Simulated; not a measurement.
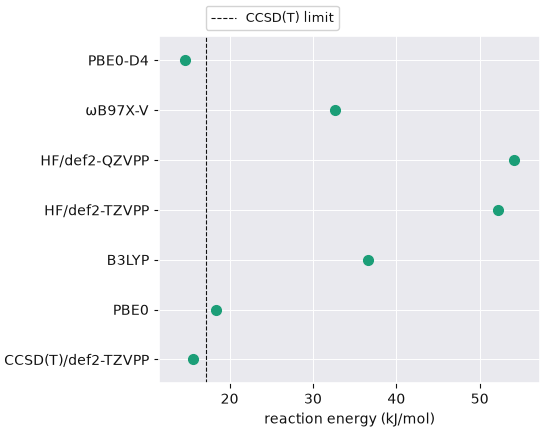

Electronic reaction energy of CH₃F₃OSn (FC(F)(F)[O][SnH3]) + CH₇BSi (CB[SiH3]) → CH₉BSiSn ([SiH3]B[CH2][SnH3]) + CHF₃O (OC(F)(F)F) (SMILES in brackets) at several levels (functionals in def2-TZVPP unless a basis is named), isolated molecules at PBE0-D4 triple-zeta geometries, minima by their frequencies, no zero-point or thermal terms. The line is frozen-core CCSD(T) at the basis limit (MP2 extrapolated from triple and quadruple zeta, plus CCSD(T) less MP2 in a smaller set). No dispersion term is added to B3LYP and PBE0. The distance of CCSD(T)/def2-TZVPP to the limit includes basis error. Core potentials past Kr.

What do zero-point energy and temperature add?

Answer. Zero-point change 5.3 kJ/mol; at 298.15 K and 1 bar the CCSD(T) limit plus thermal terms gives an enthalpy of reaction of 21.2 and a free energy of 25.1 kJ/mol (harmonic PBE0-D4 modes, ideal gas).

What range do the values span, the line included?

Answer. From 14.6 kJ/mol (PBE0-D4) to 54.1 kJ/mol (HF/def2-QZVPP).

Note: outer-core shells are correlated without core-valence functions, which makes the correlated values less sure; spin-orbit coupling is left out, and with Sn it can shift these values; one conformer of each flexible molecule.
